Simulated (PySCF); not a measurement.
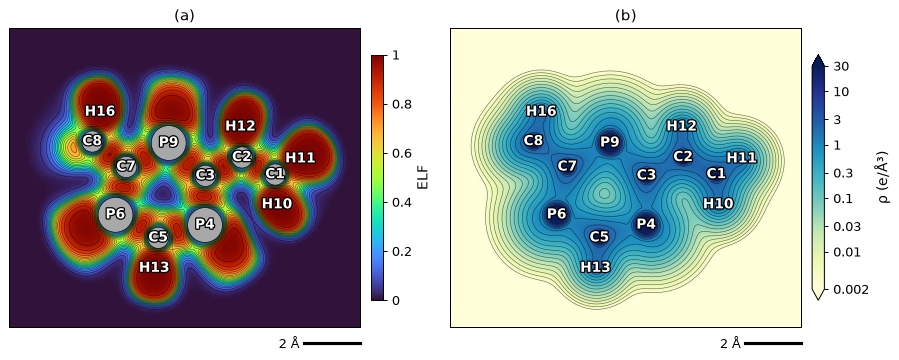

Figure. C6H7P3 (SMILES C=Cc1pcpc(C)p1). (a) ELF; (b) electron density on the plane of atoms C5, P6 and C7. Grey discs cover the atomic cores in the ELF map.

Geometry: GFN2-xTB.

Method: PBE0/pcSseg-1, SCF density, gas phase, non-relativistic in PySCF.

```yaml
atoms:
  - { symbol: C, position_ang: [-3.5004, -0.4511, 0.2531] }
  - { symbol: C, position_ang: [-2.2687, -0.8916, 0.0105] }
  - { symbol: C, position_ang: [-1.0477, -0.0985, 0.0661] }
  - { symbol: P, position_ang: [-1.2149, 1.6051, 0.4375] }
  - { symbol: C, position_ang: [0.3879, 2.2447, 0.4434] }
  - { symbol: P, position_ang: [1.9822, 1.6307, 0.1813] }
  - { symbol: C, position_ang: [1.7793, -0.0642, -0.1801] }
  - { symbol: C, position_ang: [3.0709, -0.7968, -0.4651] }
  - { symbol: P, position_ang: [0.3692, -1.0760, -0.2735] }
  - { symbol: H, position_ang: [-3.6937, 0.5756, 0.5210] }
  - { symbol: H, position_ang: [-4.3538, -1.1039, 0.1910] }
  - { symbol: H, position_ang: [-2.1236, -1.9358, -0.2513] }
  - { symbol: H, position_ang: [0.3945, 3.3093, 0.6737] }
  - { symbol: H, position_ang: [3.7717, -0.6839, 0.3623] }
  - { symbol: H, position_ang: [3.5507, -0.3948, -1.3582] }
  - { symbol: H, position_ang: [2.8887, -1.8597, -0.6230] }
```

### Describe what can be read from this map.

The section cuts through C, P and H sites.
C–C (1.33 Å): ρ is about 2.3 e/Å³ halfway; the ELF peaks at about 0.95 between the atoms; a multiple bond.
C–P (1.73 Å): ρ at the midpoint is about 1.3 e/Å³; the ELF peaks at about 0.95 between the atoms: a covalent bond.
C–H (1.08 Å): ρ at the midpoint is about 2 e/Å³; the ELF climbs to about 1 towards the hydrogen, as it does in any bond to H (an ordinary covalent bond to hydrogen).
C–C (1.46 Å): ρ at the midpoint is about 1.8 e/Å³; the ELF peaks at about 0.95 between the atoms, as expected for a covalent bond.
C–C (1.51 Å): the density is about 1.7 e/Å³ at the midpoint; the ELF peaks at about 0.95 between the atoms, as expected for a covalent bond.
The ELF also peaks beside P4, P6 and P9, away from the bonds: lone-pair regions.

Timing: the PBE0/pcSseg-1 NMR shielding run behind this (16 atoms in its input) took 50 s of wall time on one thread of Arm Neoverse V1, with a peak memory of 0.95 GiB. The host was shared with other jobs.
